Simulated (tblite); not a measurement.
**C$_{3}$H$_{15}$NSi$_{3}$: geometry relaxation (part 1 of 3)**

C$_{3}$H$_{15}$NSi$_{3}$, SMILES C[SiH2]C(N[SiH3])[SiH2]C, computed with GFN2-xTB geometry optimisation, gas phase (tblite 0.8.0).

It belongs to a series of runs on one base structure; here: Si replaced by C.

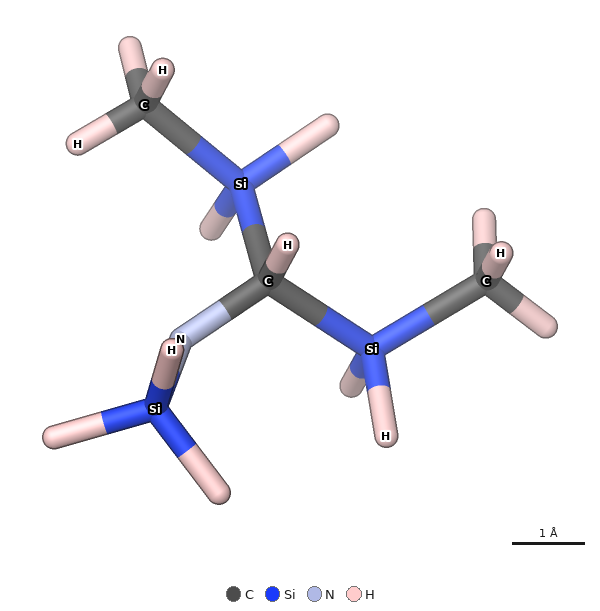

The input geometry (stick view, seen at a tilt). Bond lengths as drawn: C–H 1.09 to 1.10 Å, C–N 1.47 Å, C–Si 1.85 to 1.92 Å, H–N 1.02 Å, H–Si 1.47 to 1.49 Å and N–Si 1.72 Å.

**Input**
```
{"job": {"kind": "relax", "xc": "GFN2-xTB", "basis": "xTB"}, "charge": 0, "multiplicity": 1}
C     -2.876800     0.881300    -0.079500
Si    -1.217500     0.852400    -0.891100
C      0.050800    -0.077000     0.202600
N     -0.399100    -1.465300     0.377000
Si     0.053200    -2.538100     1.643900
Si     1.686100     0.094400    -0.694200
C      2.387000     1.813600    -0.660300
H     -3.271100    -0.122600     0.068900
H     -3.596600     1.433500    -0.693000
H     -2.844000     1.368300     0.905400
H     -0.772600     2.248500    -1.102200
H     -1.331500     0.185200    -2.208800
H      0.081200     0.441800     1.177100
H     -0.370700    -1.981800    -0.501300
H     -0.842500    -3.702300     1.556500
H     -0.093100    -1.815000     2.932500
H      1.457300    -2.930400     1.395600
H      2.673300    -0.798600    -0.017800
H      1.595300    -0.405400    -2.082000
H      2.452500     2.190800     0.374500
H      1.773300     2.515600    -1.232400
H      3.395200     1.830600    -1.076400
```

The first line tells a small driver script what to run in tblite; the rest is the geometry in Å.

Run on 1 CPU thread, shared host.

Launched with:
```bash
OMP_NUM_THREADS=1 python <driver script> task.json out
```

**The program's output**
```
step      E/eV     max force
  0    -603.30643    1.599
  1    -603.38372    0.740
  2    -603.40962    0.364
  3    -603.43332    0.527
  4    -603.46123    0.473
  5    -603.48144    0.331
  6    -603.49407    0.325
  7    -603.50456    0.277
  8    -603.51470    0.301
  9    -603.52415    0.258
 10    -603.53103    0.219
 11    -603.53540    0.161
 12    -603.53902    0.190
 13    -603.54284    0.167
 14    -603.54584    0.130
 15    -603.54784    0.100
 16    -603.54944    0.146
 17    -603.55118    0.150
 18    -603.55293    0.110
 19    -603.55446    0.129
 20    -603.55573    0.106
 21    -603.55689    0.107
 22    -603.55791    0.081
 23    -603.55873    0.062
 24    -603.55943    0.064
 25    -603.56015    0.081
 26    -603.56096    0.096
 27    -603.56174    0.076
 28    -603.56238    0.057
 29    -603.56300    0.062
 30    -603.56382    0.091
 31    -603.56489    0.124
 32    -603.56595    0.101
 33    -603.56669    0.046
 34    -603.56716    0.054
 35    -603.56757    0.061
 36    -603.56806    0.075
 37    -603.56862    0.060
 38    -603.56927    0.063
 39    -603.57005    0.063
 40    -603.57093    0.077
 41    -603.57171    0.081
 42    -603.57236    0.058
 43    -603.57301    0.060
 44    -603.57387    0.067
 45    -603.57493    0.089
 46    -603.57586    0.078
 47    -603.57646    0.044
 48    -603.57687    0.041
 49    -603.57731    0.057
 50    -603.57789    0.075
 51    -603.57846    0.064
 52    -603.57888    0.038
 53    -603.57922    0.037
 54    -603.57957    0.043
 55    -603.57994    0.049
 56    -603.58030    0.042
 57    -603.58061    0.036
 58    -603.58090    0.038
 59    -603.58124    0.040
 60    -603.58167    0.052
 61    -603.58225    0.066
 62    -603.58298    0.083
 63    -603.58373    0.075
 64    -603.58430    0.046
 65    -603.58467    0.042
 66    -603.58504    0.045
 67    -603.58551    0.066
 68    -603.58609    0.078
 69    -603.58663    0.057
 70    -603.58703    0.057
 71    -603.58736    0.044
 72    -603.58776    0.041
 73    -603.58805    0.039
 74    -603.58833    0.030
 75    -603.58851    0.029
 76    -603.58865    0.027
 77    -603.58881    0.029
 78    -603.58898    0.028
 79    -603.58914    0.023
 80    -603.58928    0.023
 81    -603.58939    0.020
 82    -603.58947    0.019
 83    -603.58954    0.015
 84    -603.58962    0.018
 85    -603.58972    0.019
 86    -603.58984    0.029
 87    -603.58998    0.028
 88    -603.59013    0.025
 89    -603.59030    0.025
 90    -603.59048    0.027
 91    -603.59065    0.027
 92    -603.59078    0.023
 93    -603.59086    0.023
 94    -603.59094    0.016
 95    -603.59102    0.021
 96    -603.59111    0.018
 97    -603.59115    0.014
 98    -603.59117    0.014
 99    -603.59120    0.013
100    -603.59124    0.021
101    -603.59131    0.026
102    -603.59139    0.022
103    -603.59144    0.013
104    -603.59146    0.012
105    -603.59148    0.010
106    -603.59151    0.014
107    -603.59155    0.013
108    -603.59158    0.011
109    -603.59160    0.011
110    -603.59162    0.011
111    -603.59165    0.015
112    -603.59168    0.016
113    -603.59171    0.013
114    -603.59173    0.014
115    -603.59175    0.012
116    -603.59179    0.019
117    -603.59185    0.022
118    -603.59190    0.016
119    -603.59193    0.011
120    -603.59195    0.011
121    -603.59198    0.015
122    -603.59203    0.020
123    -603.59208    0.015
124    -603.59210    0.007
```

**Trajectory as extended XYZ (Å, eV, eV/Å), 22 of the 125 frames kept, from step=0 to step=124**
```
22
Properties=species:S:1:pos:R:3:forces:R:3 step=0 energy=-603.30643
C    -2.8768    0.8813   -0.0795   -1.1310   0.2320   0.5950
Si   -1.2175    0.8524   -0.8911    0.5560   0.0790  -0.4880
C     0.0508   -0.0770    0.2026   -0.6260   0.1970  -0.0430
N    -0.3991   -1.4653    0.3770   -0.0570  -0.0760  -0.1630
Si    0.0532   -2.5381    1.6439    0.2880   0.2840   0.2940
Si    1.6861    0.0944   -0.6942    1.0040  -1.2440   0.0040
C     2.3870    1.8136   -0.6603    0.2150   1.0140   0.3010
H    -3.2711   -0.1226    0.0689    0.0120   0.0970   0.0110
H    -3.5966    1.4335   -0.6930    0.1210  -0.1590   0.2090
H    -2.8440    1.3683    0.9054   -0.0440  -0.1730  -0.3460
H    -0.7726    2.2485   -1.1022   -0.0240  -0.1460  -0.0020
H    -1.3315    0.1852   -2.2088    0.0620   0.0740   0.1560
H     0.0812    0.4418    1.1771    0.0160  -0.5170  -0.1940
H    -0.3707   -1.9818   -0.5013   -0.1480   0.5140   0.0540
H    -0.8425   -3.7023    1.5565    0.0810   0.1650  -0.0280
H    -0.0931   -1.8150    2.9325    0.0370  -0.1920  -0.3550
H     1.4573   -2.9304    1.3956   -0.0870  -0.1560   0.3170
H     2.6733   -0.7986   -0.0178   -0.1660   0.1470  -0.1300
H     1.5953   -0.4054   -2.0820   -0.0940   0.0690   0.0900
H     2.4525    2.1908    0.3745   -0.0130  -0.1040  -0.5090
H     1.7733    2.5156   -1.2324    0.2070  -0.1320   0.1610
H     3.3952    1.8306   -1.0764   -0.2090   0.0260   0.0650
22
Properties=species:S:1:pos:R:3:forces:R:3 step=6 energy=-603.49407
C    -2.9251    0.8847   -0.0652   -0.0620   0.0190   0.0280
Si   -1.2393    0.8677   -0.9069    0.1300  -0.0640   0.0640
C     0.0448   -0.0768    0.1567    0.0840   0.0410   0.1100
N    -0.4094   -1.4516    0.3651    0.0590  -0.0380  -0.2120
Si    0.0834   -2.5056    1.6325    0.0210   0.0480  -0.0790
Si    1.7633    0.0353   -0.6809   -0.0560   0.0400   0.0500
C     2.3953    1.8220   -0.6532    0.0880   0.0700   0.0340
H    -3.2947   -0.1256    0.0822   -0.0520   0.0460   0.0150
H    -3.6382    1.4327   -0.6734   -0.0840  -0.0500   0.0720
H    -2.8673    1.3670    0.9069   -0.0660  -0.0220  -0.0200
H    -0.7679    2.2437   -1.1097   -0.0300   0.0270  -0.0150
H    -1.3208    0.1874   -2.2076   -0.0360   0.0080  -0.0260
H     0.0849    0.3568    1.1562    0.0800   0.1930   0.0470
H    -0.4226   -1.9080   -0.5323   -0.2150  -0.1850  -0.1590
H    -0.8150   -3.6529    1.5495   -0.0690  -0.0370  -0.0680
H    -0.0871   -1.8188    2.9069    0.0170   0.1310   0.0170
H     1.4657   -2.9733    1.4771    0.1040  -0.0380   0.1290
H     2.7206   -0.8433    0.0076   -0.0090   0.0150  -0.0440
H     1.5845   -0.4046   -2.0773    0.0860  -0.0410   0.0600
H     2.4576    2.2108    0.3597    0.0040  -0.0370   0.0020
H     1.7825    2.5144   -1.2241   -0.0440  -0.1560   0.0020
H     3.3943    1.8575   -1.0748    0.0490   0.0290  -0.0040
22
Properties=species:S:1:pos:R:3:forces:R:3 step=12 energy=-603.53902
C    -2.9446    0.8846   -0.0595    0.0010  -0.0180   0.0210
Si   -1.2421    0.8676   -0.8964   -0.0660  -0.0170   0.0730
C     0.0598   -0.0750    0.1509    0.0710  -0.0310  -0.0510
N    -0.3831   -1.4637    0.3190    0.0440   0.0600   0.0470
Si    0.0996   -2.4918    1.6092   -0.0210  -0.0660  -0.0540
Si    1.7928    0.0309   -0.6660   -0.1640   0.0910  -0.0280
C     2.4187    1.8201   -0.6454   -0.0060  -0.0430   0.0020
H    -3.3210   -0.1218    0.0941    0.0230  -0.0360   0.0080
H    -3.6800    1.4214   -0.6512    0.0400   0.0050  -0.0400
H    -2.8971    1.3656    0.9129    0.0060   0.0070   0.0260
H    -0.7797    2.2447   -1.1151   -0.0320   0.0310   0.0200
H    -1.3277    0.1945   -2.2029   -0.0350  -0.0060   0.0080
H     0.1093    0.3628    1.1557   -0.0180  -0.0820  -0.0990
H    -0.5100   -1.9108   -0.5800   -0.0030   0.0640   0.1050
H    -0.8155   -3.6291    1.5214   -0.0220  -0.0200  -0.0440
H    -0.0773   -1.7782    2.8738   -0.0160   0.1100  -0.0580
H     1.4850   -2.9933    1.5557   -0.0030   0.0370   0.0130
H     2.7390   -0.8576    0.0068    0.0700  -0.0520   0.0650
H     1.6132   -0.4192   -2.0545    0.0810  -0.0390  -0.0350
H     2.4662    2.2154    0.3644    0.0240   0.0070   0.0060
H     1.7705    2.4710   -1.2236    0.0090  -0.0160   0.0030
H     3.4134    1.8812   -1.0741    0.0140   0.0140   0.0120
22
Properties=species:S:1:pos:R:3:forces:R:3 step=18 energy=-603.55293
C    -2.9538    0.8779   -0.0454    0.0490  -0.0150  -0.0090
Si   -1.2520    0.8659   -0.8818   -0.0260   0.0300  -0.0530
C     0.0696   -0.0764    0.1345   -0.0080  -0.0340   0.0100
N    -0.3687   -1.4598    0.3143   -0.0460  -0.0500   0.0150
Si    0.1001   -2.4967    1.5983   -0.0100   0.0200   0.0440
Si    1.8000    0.0286   -0.6715    0.0800  -0.0310  -0.0210
C     2.4284    1.8159   -0.6411   -0.0080  -0.0210  -0.0170
H    -3.3243   -0.1317    0.1052   -0.0060   0.0090   0.0200
H    -3.6776    1.4138   -0.6534    0.0110  -0.0280   0.0240
H    -2.9113    1.3646    0.9248   -0.0210  -0.0140   0.0040
H    -0.8035    2.2495   -1.1036   -0.0250  -0.0070   0.0310
H    -1.3490    0.1970   -2.1918   -0.0280   0.0050   0.0230
H     0.1185    0.3516    1.1387    0.0360   0.0370   0.0320
H    -0.5484   -1.9006   -0.5743    0.0070  -0.0150  -0.0500
H    -0.8262   -3.6310    1.4900    0.0780   0.0770   0.0020
H    -0.0834   -1.7208    2.8301   -0.0270  -0.0200  -0.0520
H     1.4937   -2.9890    1.5883   -0.0840   0.0190  -0.0190
H     2.7467   -0.8592    0.0183   -0.0200   0.0200   0.0180
H     1.6601   -0.4400   -2.0605    0.0420   0.0000   0.0010
H     2.4765    2.2165    0.3669   -0.0130  -0.0160   0.0040
H     1.7714    2.4545   -1.2218    0.0160   0.0510   0.0020
H     3.4226    1.8887   -1.0693    0.0030  -0.0180  -0.0090
22
Properties=species:S:1:pos:R:3:forces:R:3 step=24 energy=-603.55943
C    -2.9502    0.8685   -0.0347   -0.0240  -0.0070   0.0150
Si   -1.2534    0.8653   -0.8778   -0.0190   0.0200  -0.0100
C     0.0759   -0.0824    0.1253   -0.0110   0.0450  -0.0420
N    -0.3809   -1.4596    0.3056    0.0140   0.0260  -0.0300
Si    0.0946   -2.4830    1.5949   -0.0200   0.0250   0.0020
Si    1.8111    0.0200   -0.6780    0.0410  -0.0100  -0.0010
C     2.4311    1.8117   -0.6449    0.0040   0.0000   0.0010
H    -3.3239   -0.1386    0.1194    0.0150  -0.0300   0.0070
H    -3.6726    1.3992   -0.6479   -0.0200  -0.0090   0.0040
H    -2.9222    1.3586    0.9338    0.0260   0.0020   0.0130
H    -0.8253    2.2569   -1.0846    0.0050  -0.0100   0.0050
H    -1.3742    0.1970   -2.1856    0.0050   0.0170   0.0100
H     0.1367    0.3515    1.1288    0.0080  -0.0200  -0.0160
H    -0.5606   -1.9014   -0.5830    0.0170  -0.0030  -0.0270
H    -0.8139   -3.6194    1.4759   -0.0420  -0.0440   0.0210
H    -0.1035   -1.6871    2.8052   -0.0240   0.0010   0.0430
H     1.4791   -2.9815    1.5951    0.0360   0.0160  -0.0090
H     2.7505   -0.8568    0.0388   -0.0270   0.0330  -0.0080
H     1.7059   -0.4535   -2.0687    0.0130  -0.0020   0.0240
H     2.4767    2.2055    0.3663    0.0050  -0.0240   0.0050
H     1.7815    2.4645   -1.2193    0.0010  -0.0150  -0.0110
H     3.4272    1.8841   -1.0695   -0.0010  -0.0110   0.0020
22
Properties=species:S:1:pos:R:3:forces:R:3 step=30 energy=-603.56382
C    -2.9539    0.8567   -0.0211   -0.0020   0.0030   0.0050
Si   -1.2655    0.8738   -0.8778    0.0750  -0.0370   0.0360
C     0.0793   -0.0765    0.1028   -0.0050  -0.0310   0.0250
N    -0.3808   -1.4546    0.2851    0.0120   0.0040  -0.0090
Si    0.0779   -2.4668    1.5920    0.0120   0.0090  -0.0410
Si    1.8227    0.0179   -0.6854   -0.0670  -0.0170   0.0110
C     2.4365    1.8075   -0.6484    0.0170   0.0040   0.0040
H    -3.3135   -0.1554    0.1364    0.0130   0.0010   0.0160
H    -3.6829    1.3792   -0.6339   -0.0390  -0.0140   0.0350
H    -2.9181    1.3514    0.9451   -0.0100  -0.0140   0.0050
H    -0.8375    2.2650   -1.0692    0.0020   0.0330  -0.0160
H    -1.3912    0.2065   -2.1819   -0.0020   0.0110  -0.0520
H     0.1541    0.3478    1.1100   -0.0310   0.0100  -0.0270
H    -0.5543   -1.9012   -0.6033    0.0250   0.0110   0.0200
H    -0.8170   -3.6179    1.4813   -0.0290   0.0090   0.0090
H    -0.1336   -1.6706    2.8032   -0.0160  -0.0150  -0.0150
H     1.4690   -2.9565    1.5927   -0.0120   0.0340   0.0150
H     2.7475   -0.8441    0.0590    0.0260  -0.0190   0.0230
H     1.7478   -0.4681   -2.0690   -0.0070  -0.0250  -0.0460
H     2.4793    2.1856    0.3687    0.0110   0.0300  -0.0160
H     1.7900    2.4640   -1.2219    0.0080  -0.0100   0.0130
H     3.4339    1.8757   -1.0692    0.0190   0.0250   0.0040
22
Properties=species:S:1:pos:R:3:forces:R:3 step=35 energy=-603.56757
C    -2.9551    0.8462   -0.0089    0.0240  -0.0100   0.0090
Si   -1.2675    0.8789   -0.8783   -0.0500   0.0180  -0.0300
C     0.0826   -0.0767    0.0873    0.0030   0.0130  -0.0090
N    -0.3775   -1.4534    0.2664   -0.0300  -0.0040   0.0100
Si    0.0643   -2.4565    1.5839   -0.0080  -0.0140   0.0180
Si    1.8294    0.0102   -0.6931    0.0270   0.0200   0.0030
C     2.4471    1.8012   -0.6496    0.0000  -0.0060  -0.0080
H    -3.2987   -0.1705    0.1574    0.0270  -0.0080   0.0020
H    -3.7067    1.3552   -0.6068    0.0250  -0.0160   0.0070
H    -2.9172    1.3405    0.9576    0.0130  -0.0030   0.0070
H    -0.8467    2.2766   -1.0624   -0.0090  -0.0240  -0.0020
H    -1.4025    0.2241   -2.1915    0.0070   0.0300   0.0000
H     0.1567    0.3489    1.0927   -0.0130   0.0050   0.0190
H    -0.5422   -1.8986   -0.6231    0.0100  -0.0250  -0.0070
H    -0.8311   -3.6101    1.4894    0.0050   0.0220  -0.0220
H    -0.1655   -1.6638    2.7942   -0.0170   0.0090  -0.0180
H     1.4614   -2.9224    1.5993    0.0040  -0.0080   0.0150
H     2.7490   -0.8369    0.0800   -0.0070  -0.0130  -0.0210
H     1.7781   -0.4888   -2.0781   -0.0160   0.0080   0.0440
H     2.4871    2.1809    0.3671    0.0020   0.0030  -0.0070
H     1.7988    2.4572   -1.2214    0.0070   0.0040  -0.0070
H     3.4458    1.8772   -1.0672   -0.0020  -0.0020  -0.0030
22
Properties=species:S:1:pos:R:3:forces:R:3 step=41 energy=-603.57171
C    -2.9444    0.8235    0.0177    0.0000  -0.0120  -0.0070
Si   -1.2805    0.8864   -0.8876    0.0810  -0.0040   0.0040
C     0.0791   -0.0730    0.0666   -0.0080  -0.0010   0.0090
N    -0.3912   -1.4493    0.2460    0.0520   0.0090  -0.0160
Si    0.0442   -2.4408    1.5766   -0.0120   0.0360   0.0010
Si    1.8388    0.0103   -0.6904   -0.0240  -0.0360   0.0220
C     2.4628    1.7985   -0.6561   -0.0120   0.0030   0.0110
H    -3.2548   -0.2022    0.1902   -0.0030  -0.0180   0.0240
H    -3.7183    1.3112   -0.5677   -0.0140  -0.0060  -0.0030
H    -2.9015    1.3226    0.9817    0.0270  -0.0160  -0.0020
H    -0.8663    2.2850   -1.0563    0.0060   0.0390   0.0010
H    -1.4163    0.2681   -2.2158   -0.0120  -0.0110  -0.0080
H     0.1466    0.3529    1.0739   -0.0170  -0.0140  -0.0090
H    -0.5126   -1.9114   -0.6431   -0.0010   0.0300  -0.0020
H    -0.8498   -3.5919    1.4779    0.0070  -0.0360  -0.0300
H    -0.2249   -1.6416    2.7717   -0.0050   0.0310   0.0260
H     1.4486   -2.8839    1.6192   -0.0250  -0.0210   0.0180
H     2.7480   -0.8403    0.0935   -0.0140   0.0120  -0.0070
H     1.8046   -0.5121   -2.0646   -0.0240   0.0120  -0.0140
H     2.4990    2.1780    0.3606    0.0070   0.0200   0.0030
H     1.8154    2.4542   -1.2290    0.0050   0.0040  -0.0140
H     3.4631    1.8753   -1.0699   -0.0130  -0.0200  -0.0060
22
Properties=species:S:1:pos:R:3:forces:R:3 step=47 energy=-603.57646
C    -2.9248    0.7946    0.0355    0.0020   0.0010   0.0040
Si   -1.2763    0.8985   -0.9010   -0.0350  -0.0080   0.0230
C     0.0769   -0.0673    0.0548   -0.0050   0.0150   0.0110
N    -0.3827   -1.4467    0.2249   -0.0160   0.0120  -0.0020
Si    0.0171   -2.4209    1.5780   -0.0030  -0.0070  -0.0240
Si    1.8400    0.0095   -0.6821   -0.0050   0.0220  -0.0190
C     2.4699    1.7960   -0.6587    0.0130   0.0110  -0.0130
H    -3.2096   -0.2361    0.2285    0.0280   0.0040  -0.0340
H    -3.7255    1.2629   -0.5307    0.0110  -0.0210   0.0130
H    -2.8673    1.2967    0.9977    0.0170   0.0120  -0.0130
H    -0.8794    2.3070   -1.0522    0.0010  -0.0200   0.0150
H    -1.4291    0.3060   -2.2398    0.0130  -0.0150   0.0170
H     0.1240    0.3533    1.0643    0.0230   0.0160   0.0130
H    -0.4857   -1.9102   -0.6651    0.0000   0.0090   0.0000
H    -0.8565   -3.5860    1.4455   -0.0030  -0.0030   0.0080
H    -0.2808   -1.6066    2.7596   -0.0080  -0.0200  -0.0250
H     1.4203   -2.8649    1.6541   -0.0170  -0.0010   0.0390
H     2.7427   -0.8453    0.1005    0.0080   0.0020   0.0240
H     1.8024   -0.5214   -2.0528   -0.0140   0.0160  -0.0300
H     2.5130    2.1899    0.3527   -0.0120  -0.0010  -0.0110
H     1.8319    2.4512   -1.2430   -0.0190  -0.0060   0.0080
H     3.4693    1.8593   -1.0757    0.0210  -0.0180  -0.0020
22
Properties=species:S:1:pos:R:3:forces:R:3 step=53 energy=-603.57922
C    -2.9100    0.7720    0.0526    0.0080  -0.0010  -0.0070
Si   -1.2792    0.9054   -0.9043   -0.0070   0.0130  -0.0070
C     0.0769   -0.0570    0.0467    0.0220  -0.0130   0.0000
N    -0.3833   -1.4378    0.2063   -0.0100  -0.0140   0.0160
Si   -0.0080   -2.4079    1.5683   -0.0050  -0.0270   0.0220
Si    1.8415    0.0107   -0.6841    0.0090   0.0220  -0.0130
C     2.4804    1.7940   -0.6668   -0.0090  -0.0090  -0.0030
H    -3.1617   -0.2663    0.2477    0.0070   0.0020   0.0190
H    -3.7340    1.2169   -0.4966    0.0000   0.0080  -0.0030
H    -2.8373    1.2812    1.0098   -0.0300  -0.0200   0.0060
H    -0.8914    2.3163   -1.0389    0.0080   0.0120   0.0020
H    -1.4351    0.3272   -2.2478    0.0170  -0.0230   0.0070
H     0.1218    0.3599    1.0581    0.0190   0.0020   0.0010
H    -0.4643   -1.9025   -0.6852   -0.0010   0.0130  -0.0090
H    -0.8665   -3.5832    1.4262   -0.0120   0.0090  -0.0070
H    -0.3339   -1.5878    2.7367   -0.0310  -0.0040   0.0000
H     1.3919   -2.8460    1.6991    0.0090  -0.0020   0.0050
H     2.7358   -0.8399    0.1157   -0.0100   0.0040  -0.0140
H     1.8021   -0.5215   -2.0567   -0.0020   0.0170   0.0160
H     2.5207    2.1956    0.3416    0.0100  -0.0170  -0.0050
H     1.8408    2.4469   -1.2523    0.0300  -0.0020  -0.0220
H     3.4826    1.8431   -1.0810   -0.0230   0.0290  -0.0040
```

Timing: the GFN2-xTB geometry optimisation behind this (22 atoms in its input) needed 1.9 s (wall time) on one thread of Arm Neoverse N1, with a peak memory of 0.18 GiB. The machine was shared, so the time is rough.
